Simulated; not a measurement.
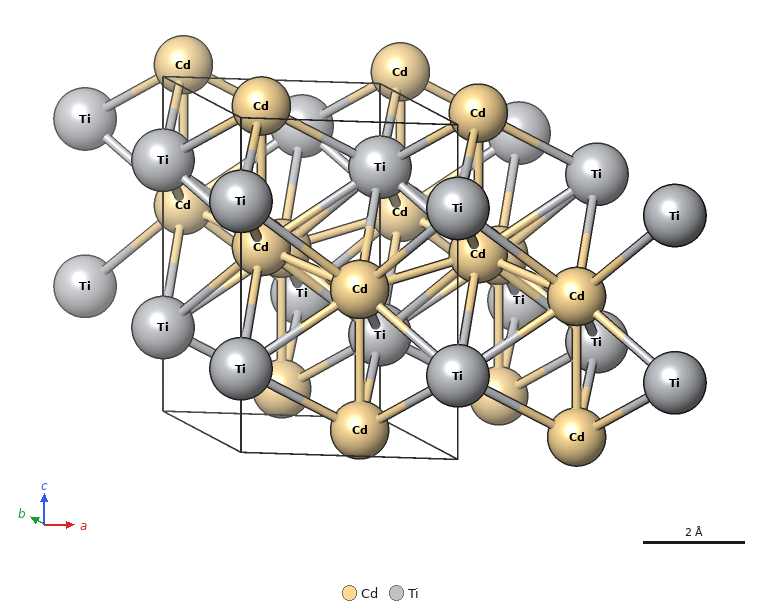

Fig. 1: The structure as given in the input (ball-and-stick view of the reduced cell, repeated 2 × 2 × 1, seen slightly off an axis).

## TiCd₂: band-structure calculation (part 1 of 2)

- system: TiCd₂ (6 atoms in the cell)
- method: DFT with r2SCAN, PAW plane waves, Ueff = 4.88 eV on Ti d, no spin polarisation

The structure is a generated one, with these elements put on the sites of a known structure type; it need not be a known phase. Figures and captions count atoms from 1; the log counts them from 0 in places.

### The input
```yaml
crystal:
  lattice:
    - [2.191778, 3.796269, 0.0]
    - [-2.191778, 3.796269, 0.0]
    - [0.0, 0.0, 6.811791]
  atoms:
    - { symbol: Cd, position: [0.3333, 0.3334, 0.04] }
    - { symbol: Cd, position: [0.6666, 0.6667, 0.54] }
    - { symbol: Cd, position: [0.3333, 0.3334, 0.46] }
    - { symbol: Cd, position: [0.6667, 0.6667, 0.96] }
    - { symbol: Ti, position: [0.0, 0.0, 0.25] }
    - { symbol: Ti, position: [0.0, 0.0, 0.75] }
  symmetry: { tolerance: 0.0003 }
kpoints:
  mp_grid: { grid: [9, 9, 5], shift: [0, 0, 0] }
  band_path:
    path:
      - [0.0, 0.0, 0.0]
      - [0.49999988, -1.2e-07, 0.0]
      - [0.66666654, 0.33333321, 0.0]
      - [0.0, 0.0, 0.0]
      - [0.0, 0.0, 0.5]
      - [0.49999988, -1.2e-07, 0.5]
      - [0.66666654, 0.33333321, 0.5]
      - [0.0, 0.0, 0.5]
      - [0.49999988, -1.2e-07, 0.5]
      - [0.49999988, -1.2e-07, 0.0]
      - [0.66666654, 0.33333321, 0.5]
    npoints: 7
magnetization:
  spin_polarized: false
scf:
  occupations: { method: fermi_dirac }
  lower_state_search: "off"
  max_iter: 200
hamiltonian:
  pseudopotentials: { kind: paw }
  xc: r2scan
  hubbard: { projectors: atomic, sites: [{ species: Ti, l: d, u_eff: 4.88 }] }
basis:
  ecutwfc: 500
  fft_grid_basis: typed
output:
  forces: true
  stress: true
  eigenvalues: true
  bader: true
  populations: true
  elf: true
  write_potential: true
  volumetric_format: npy
  dos:
    e_range: [-12, 8]
    de: 0.05
    projected: { site_lists: { Cd: [Cd], Ti: [Ti] } }
  write_density: true
checkpoint:
  read: saved_state
```

Machine: 1 thread of Intel Xeon (Granite Rapids), 176 GiB of memory available, shared host.

Run as:
```bash
dft run input.yaml --threads 1 --pin off --max-ram 2560MiB --backend cpu --events-out ev --progress --plain --runs-dir out
```

### Output
```
Warning: the atoms were moved onto the symmetric positions of the space group found under crystal.symmetry.tolerance 3.0e-4 (fractional; no operation is sought that the atoms, as they stand in a round, miss by more than twice it, and no atom is moved by as much as it), and the run uses the moved positions. Before a round's move an operation carried an atom to 4.38e-4 Å from where it should land, the largest such distance. Atom 0 (counting from 0) moved farthest, by 2.53e-4 Å; the longest move in fractions of the cell, of whichever atom, is 0.24 of the tolerance, in 1 round. To run the atoms as typed, lower crystal.symmetry.tolerance until the operations that they miss are no longer found, or set crystal.symmetry.detect: false (a key that needs symmetry detection or time reversal refuses this as the deck is read). The positions used, in the order of the run's atom list: position: [0.33333333333333337, 0.3333333333333333, 0.04]; position: [0.6666666666666666, 0.6666666666666666, 0.54]; position: [0.33333333333333337, 0.3333333333333333, 0.46]; position: [0.6666666666666666, 0.6666666666666666, 0.96]; position: [-2.7755575615628914e-17, 3.4220131069073734e-18, 0.25]; position: [-2.7755575615628914e-17, 3.4220131069073734e-18, 0.75]; The lattice was moved too: crystal.lattice keeps the space group found at crystal.symmetry.tolerance 3.0e-4 only nearly: the operation that it misses by the most changes a squared length by the fraction 8.46e-7. The run uses the lattice that is a stretch of the typed one, with no rotation, onto the one that keeps every operation to a double's rounding (on a very oblique basis the stretch itself rounds by more); the deck's lattice vector that moved farthest moved by 1.07e-6 Å. To run the lattice as typed, set crystal.symmetry.tolerance under 8.46e-7, the least fraction by which an operation that the lattice misses changes a squared length (the same key also sets how far an atom may lie from its image, so lowering it can lose operations that the atoms keep only within it), or set crystal.symmetry.detect: false, as for the atoms. crystal.lattice made exact, in Å and degrees: [[2.191777464533181, 3.796269927455963, 0.0], [-2.191777464533181, 3.796269927455963, 0.0], [0.0, 0.0, 6.811791]]. Pasted over the deck's crystal.lattice, beside positions in fractional coordinates, it runs the same cell (given as lengths and angles, that cell in the form's own orientation, a rigid turn of the misfit's size from the one run here, for which a checkpoint.post_process_only pass over this run's state can be refused: where this run relaxes nothing, give such a pass this deck's own crystal.lattice, as typed; behind a relaxation, as crystal.lattice, the state's own cell, identity.cell in its checkpoint.json), and a matrix so pasted ends this notice, except on a very skew basis of the lattice, where the rounding of the pasted numbers themselves can read as a misfit: the cell is then moved again, and that move is told again. The lattice as run is in this notice's lattice.as_run_ang field (Run.prep()["deck_notices"] in Python, the deck_notice line of an events file, deck_notices of dft run --dry-run=json, or deck_notices in record.json in the deck's checkpoint.write directory).
Engine: dft, x86_64-unknown-linux-gnu
Pseudopotentials: kind: paw
Pseudopotential: Cd, paw, valence charge 20, recommended cutoff 500 eV (meta_gga), Cd.paw
Pseudopotential: Ti, paw, valence charge 12, recommended cutoff 500 eV (meta_gga), Ti.paw
Functional definition: r2SCAN
  parameter k0 = 0.174
  parameter k1 = 0.065
  parameter a1 = 4.9479
  exchange = r2scan_x(k0 = k0, k1 = k1, a1 = a1)
  correlation = r2scan_c
Crystal: 6 atoms, lattice volume = 113.356 Å³
Basis set: ecut = 500 eV, 2851 PW (Γ), exchange–correlation on 128×128×200 points (64 copies of the dense FFT grid, shifted against one another)
Bands: 63, of which v1, the nominal top of the filled ones, is band 52 counted from 1 (51 counted from 0)
Symmetry: 24 space group operations
Space group: P63/mmc (ITA 194), of the structure as read, at distance tolerance 1.5e-3 Å
k-points: 36 of 405
Non-local potential: Cd, projectors of the file, l = 0: 3, l = 1: 2, l = 2: 2, l = 3: 1
Non-local potential: Ti, projectors of the file, l = 0: 3, l = 1: 2, l = 2: 3, l = 3: 1
PAW form: soft (Blöchl's): semilocal exchange-correlation on the pseudo side does not see the compensation charge
PAW frozen core: Cd, regenerated for the run's functional (the file was generated under x = pbe(κ = 0.804, μ = 0.2195149727645171), c = pbe(β = 0.06672455060314922))
PAW frozen core: Ti, regenerated for the run's functional (the file was generated under x = pbe(κ = 0.804, μ = 0.2195149727645171), c = pbe(β = 0.06672455060314922))
PAW one-centre angular grid: Cd, 590 points (default); XC on 160 Gauss nodes
PAW one-centre angular grid: Ti, 590 points (default); XC on 160 Gauss nodes
Initial density: read from a saved state, or passed on in memory by an earlier SCF of this step, an earlier step, the calling program or the single point that the run made first
Initial wavefunctions: pseudopotential atomic-orbital guess
Functional: x = r2scan, c = r2scan; τ floored in thin density (d = 2e-4 eV/Å³)
iter 1 solved again at ethr=1.99e-6 eV; its pass at ethr=3.10e-3 eV (dr2=2.07e-3 eV) is discarded
SCF iter   1: F=-38068.879244 eV  HF=-38068.850809 eV  |F-HF|=2.84e-2  |Δ(HF+E_count)|=         —  Δρ=2.19e-3  dr2=1.68e-3  dr2_τ=8.71e-3  ethr=1.99e-6  ⟨swp⟩=2.1  Hψ=10808  notcnv=0
preconditioner: auto → Kerker (q_TF=auto, 2.689 Å⁻¹)  [metal: Δε(μ)=0.055 eV  Ē_g=9.679 eV  σ=0.100 eV  W_gap=0.14  n_scr=34 (ndim 8)  ℏωp=26.1 eV  f_vac=0.000  D(μ)=3.59/eV (n_scr^D=22)]
SCF iter   2: F=-38068.884453 eV  HF=-38068.880343 eV  |F-HF|=4.11e-3  |Δ(HF+E_count)|=   2.95e-2  Δρ=1.61e-3  dr2=6.69e-4  dr2_τ=2.76e-4  ethr=1.61e-6  ⟨swp⟩=2.0  Hψ=4104  notcnv=0
SCF iter   3: F=-38068.890590 eV  HF=-38068.885642 eV  |F-HF|=4.95e-3  |Δ(HF+E_count)|=   5.30e-3  Δρ=1.82e-3  dr2=1.17e-3  dr2_τ=1.06e-4  ethr=6.43e-7  ⟨swp⟩=2.0  Hψ=3646  notcnv=0
SCF iter   4: F=-38068.890870 eV  HF=-38068.886020 eV  |F-HF|=4.85e-3  |Δ(HF+E_count)|=   3.77e-4  Δρ=1.85e-3  dr2=1.34e-3  dr2_τ=1.12e-4  ethr=6.43e-7  ⟨swp⟩=1.0  Hψ=2412  notcnv=0
SCF iter   5: F=-38068.887614 eV  HF=-38068.883863 eV  |F-HF|=3.75e-3  |Δ(HF+E_count)|=   2.16e-3  Δρ=1.62e-3  dr2=9.26e-4  dr2_τ=7.82e-5  ethr=6.43e-7  ⟨swp⟩=2.9  Hψ=3821  notcnv=0
SCF iter   6: F=-38068.883259 eV  HF=-38068.881471 eV  |F-HF|=1.79e-3  |Δ(HF+E_count)|=   2.39e-3  Δρ=1.34e-3  dr2=8.27e-4  dr2_τ=8.01e-5  ethr=6.43e-7  ⟨swp⟩=2.0  Hψ=3669  notcnv=0
SCF iter   7: F=-38068.879269 eV  HF=-38068.879216 eV  |F-HF|=5.34e-5  |Δ(HF+E_count)|=   2.26e-3  Δρ=2.34e-4  dr2=4.63e-5  dr2_τ=2.60e-6  ethr=6.43e-7  ⟨swp⟩=2.0  Hψ=3747  notcnv=0
SCF iter   8: F=-38068.879210 eV  HF=-38068.879192 eV  |F-HF|=1.77e-5  |Δ(HF+E_count)|=   2.35e-5  Δρ=1.15e-4  dr2=7.29e-6  dr2_τ=7.42e-7  ethr=4.45e-8  ⟨swp⟩=2.0  Hψ=3628  notcnv=0
SCF iter   9: F=-38068.879183 eV  HF=-38068.879179 eV  |F-HF|=4.22e-6  |Δ(HF+E_count)|=   1.31e-5  Δρ=6.07e-5  dr2=2.25e-6  dr2_τ=1.66e-7  ethr=7.01e-9  ⟨swp⟩=2.0  Hψ=3609  notcnv=0
SCF iter  10: F=-38068.879175 eV  HF=-38068.879175 eV  |F-HF|=2.40e-7  |Δ(HF+E_count)|=   3.79e-6  Δρ=2.03e-5  dr2=3.25e-7  dr2_τ=1.77e-8  ethr=2.17e-9  ⟨swp⟩=2.0  Hψ=3602  notcnv=0
SCF iter  11: F=-38068.879175 eV  HF=-38068.879175 eV  |F-HF|=7.90e-8  |Δ(HF+E_count)|=   7.63e-9  Δρ=1.02e-5  dr2=7.38e-8  dr2_τ=6.80e-9  ethr=9.62e-11  ⟨swp⟩=5.9  Hψ=13070  notcnv=0
the SCF closed 2.30 meV above the free energy of iteration 3 of the SCF that came to this state, or of a state that it met there and left: the closed state is not the lowest of this functional
The SCF converged. Along the directions that its mixing steps explored, a Ritz value of the dielectric operator 1 − χ₀K read negative at each of the last 4 readings (its real part and the size of its imaginary part sum to between -0.79 and -0.68).
SCF 1 converged in 11 iterations: F = -38068.879175 eV  dr2 = 7.38e-8
  greatest PAW one-centre occupation: 1.001 electrons in one spin orbital (limit 2), on the Cd atom at site 3 (counted from 0), in its partial waves of l = 0
```

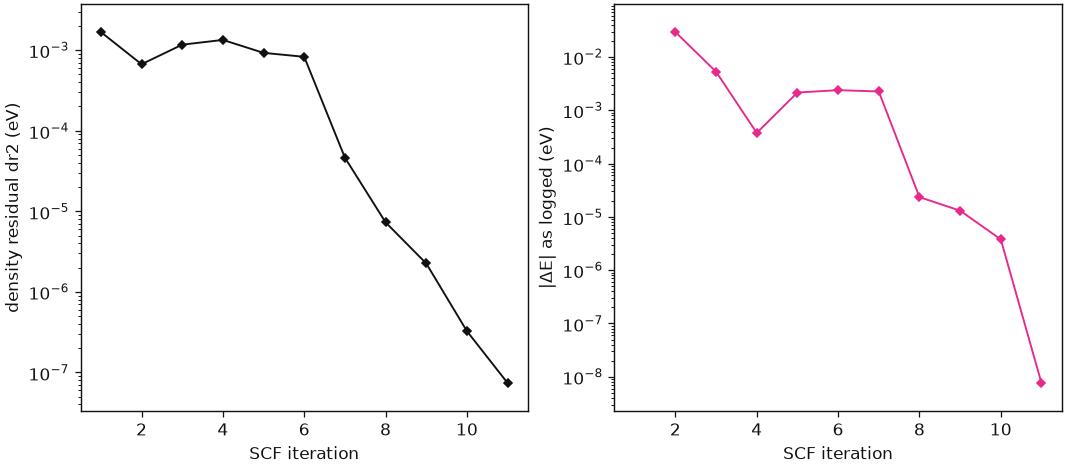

Fig. 2: Convergence of the self-consistent field: density residual dr2 and size of the energy change against the SCF iteration. The residual falls almost steadily, with no more than small rises.

```
NSCF: frozen V_eff on 71 k-points
No search for a lower state was made along the close's negative reading: the deck asks for none (scf.lower_state_search: off) (following: asked_to_warn; scf.lower_state_search in the input reference).
SCF converged after 11 iterations
Free energy (F): -38068.879175 eV
Harris-Foulkes:  -38068.879175 eV  (|F-HF|=7.90e-8)
Internal energy: -38068.758011 eV  (E = F + TS)
E sigma→0 (E₀):  -38068.818593 eV
Entropy (-TS):   -0.121164 eV (-20.194 meV/atom)
Fermi energy:    15.476024 eV
--- Per-component energies (eV) ---
  E_band       = -1915.409804
  E_kinetic    = 2567.005226
  E_local      = -13629.816210  (includes V_loc(G=0)·N_el)
  E_nonlocal   = 140.474077
  E_hartree    = 6376.345359
  E_xc         = -866.850724
  E_vxc        = -1262.971038  (∫ρ·V_xc dr)
  E_hubbard    = 10.817694  (on-site DFT+U / exact-exchange correction)
  E_vhub       = 4.129562  (the Hubbard potential's part of the band-sum identity)
  E_paw        = -18521.164766  (= ΣΔE_a)
  E_vpaw       = -2576.820201  (= ΣTr[D̂ρ^β])
  E_aug_tail   = 0.000210  (compensation charges beyond the density's cutoff)
  E_vtau       = 89.883191  (kinetic-family band-sum trace: ∫τ·v_τ [+ j·A + Jᵃ·Aᵃ] dr)
  E_ewald      = -14142.802880
  E_core_change = -2.765997  (= ΣΔE_core)
  E_smearing   = -0.121164  (= −TS)
  E_closure    = -0.000000  (closes the sum)
  Σ components = -38068.879175   (vs F -38068.879175, Δ=0.00e0)
--- Forces (eV/Å), atoms counted from 1 ---
  atom   1  Cd     0.00000000     0.00000000     0.08922911
  atom   2  Cd     0.00000000     0.00000000     0.08922911
  atom   3  Cd     0.00000000     0.00000000    -0.08922911
  atom   4  Cd     0.00000000     0.00000000    -0.08922911
  atom   5  Ti     0.00000000     0.00000000     0.00000000
  atom   6  Ti     0.00000000    -0.00000000     0.00000000
  max |Σ_I F_I| component: 6.48e-17 eV/Å
```

The run behind this (6 atoms in its input) took 59 s (wall time) on one thread of Intel Xeon 6975P-C (Granite Rapids). The machine was shared with other jobs. The program was a development build.
